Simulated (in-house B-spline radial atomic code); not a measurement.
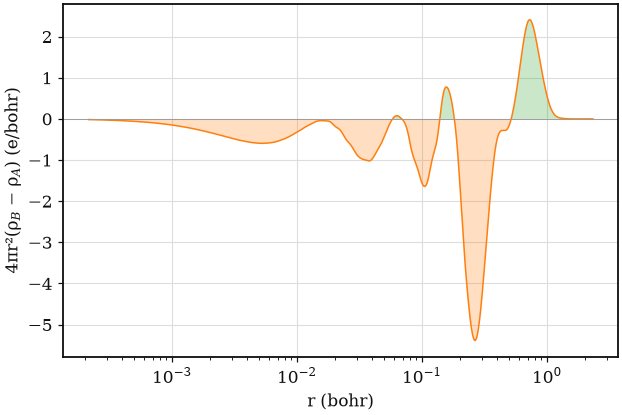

The Np⁶⁹⁺ ion was computed in two configurations: [Ne] 3s2 3p5 3d6 4s1 (open shells shared over both j by 2j + 1); [Ne] 3s2 3p5 3d6 6f1 (open shells shared over both j by 2j + 1). All numbers are computed, not measured: Dirac-Hartree-Fock, average of configuration, Fermi nucleus, basis-set limit (an in-house B-spline radial code).

The plot shows the radial density of run B less that of run A; on the logarithmic r axis, areas aren't charges.

Question: Which run is A and which is B? Where does the charge move?

Answer: A is [Ne] 3s2 3p5 3d6 4s1 (open shells shared over both j by 2j + 1); B is [Ne] 3s2 3p5 3d6 6f1 (open shells shared over both j by 2j + 1). B holds 0.78 electrons more than A where the difference is positive (most at r = 0.72 bohr) and 0.78 electrons fewer where it is negative (most at r = 0.27 bohr), with no net change. The energy of B less that of A is 3391 eV.

Of two timed runs behind this, the shorter needed 0.48 s of wall time and the longer 0.72 s, on one thread (processor not recorded).
